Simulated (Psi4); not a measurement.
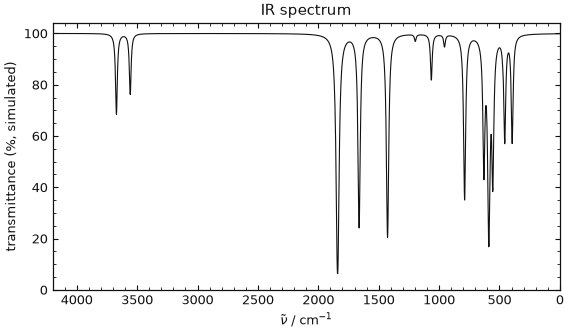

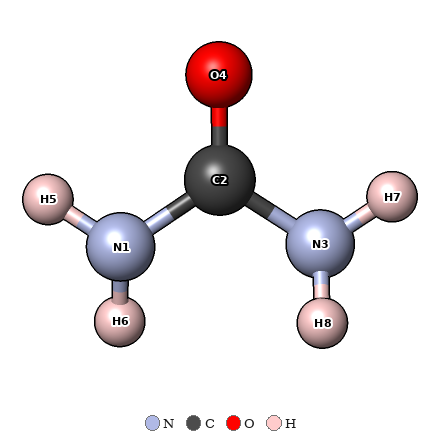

Infrared spectrum of CH₄N₂O, SMILES NC(N)=O. Unscaled harmonic wavenumbers and double-harmonic intensities, B3LYP/6-31G(d) with Psi4 1.11, at a geometry relaxed at this level, isolated molecule. Modes within 2 cm⁻¹ of each other count as one line, with their intensities summed. Lorentzian lines of 16 cm⁻¹ full width. Close modes add up in the curve.

Which lines are the most intense?

Answer. 1840.1 cm⁻¹ (355.6 km/mol), 587.6 cm⁻¹ (218.3 km/mol) and 1426.6 cm⁻¹ (201.5 km/mol).

Which is the highest mode?

Answer. 3671.5 cm⁻¹ (48.4 km/mol).

Note: double-zeta basis.

Timing: the Psi4 run behind this (8 atoms in its input) took 3.4 min of wall time on one thread of Intel Xeon 6975P-C (Granite Rapids). The host was shared, so the time is rough.
